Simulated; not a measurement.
# CdHgTe₂ seen along its three axes

CdHgTe₂ in the tetragonal space group P4̄m2, with a = 4.647 Å and c = 6.554 Å. The picture shows the structure after relaxing cell and atoms with r²SCAN.

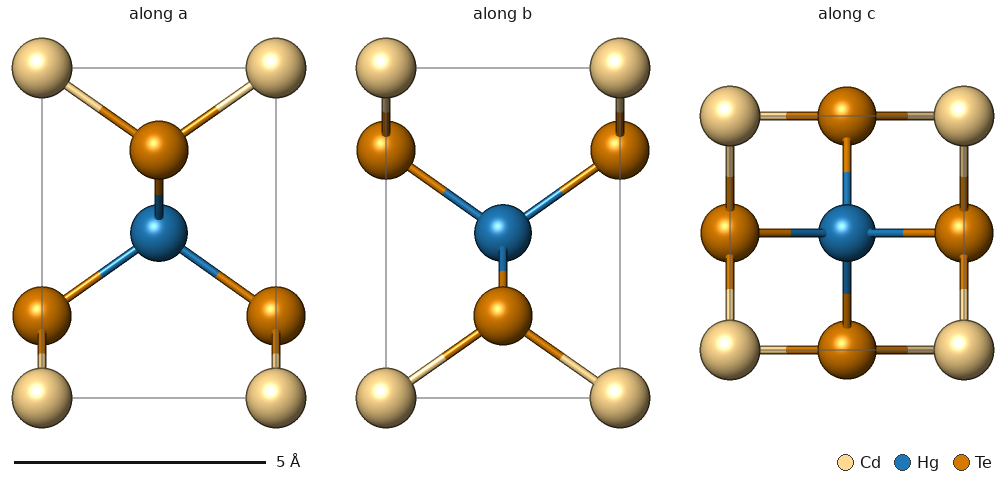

Down c the outline of the cell is a square, 4.65 Å on a side. The other two views show the cell's height c = 6.55 Å.

Atoms that lie behind one another merge in such a view: the 13 balls drawn show at 8 places down a, 8 places down b and 9 places down c.

This arrangement was built for the calculation; it isn't taken from a measured crystal.

The run (cell relaxation, r2SCAN, CdHgTe2, 4 atoms, k-mesh 8×8×6, cutoff 500 eV) took 75 s on 4 threads of Intel Xeon at 2.50GHz (Skylake/Cascade Lake), shared host.
